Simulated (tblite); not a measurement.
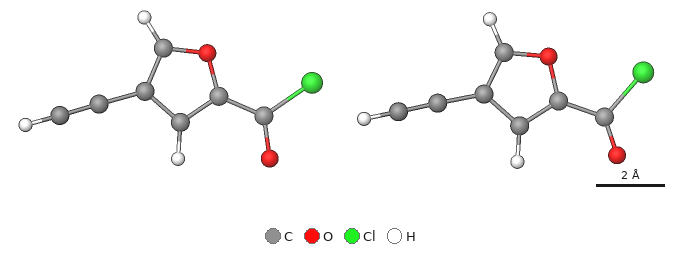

Two geometries of C7H3ClO2, drawn at one scale. One is the start of a relaxation, the other its converged end. A ball-and-stick model, seen face on.

All numbers below come from tblite, GFN2-xTB geometry optimisation, gas phase. 

> Which of the two is the end point?

The right one is the relaxed one. The largest move after the best rigid fit is that of the Cl atom, 0.40 Å. Largest moves by element: Cl 0.40 Å, O 0.24 Å, H 0.19 Å, C 0.14 Å. Among the contacts that change: C–O 1.276 → 1.191 Å, C–O 1.325 → 1.352 Å, C–C 1.391 → 1.414 Å, C–C 1.222 → 1.200 Å. Bond angles that change, for instance: C–C–Cl 122.3° → 112.2°, O–C–H 127.7° → 118.0°, O–C–C 127.8° → 121.5°. After 38 geometry steps the energy has fallen by 11.5 kcal/mol. The run took 0.29 s on 1 thread of Arm Neoverse V1 (shared host).
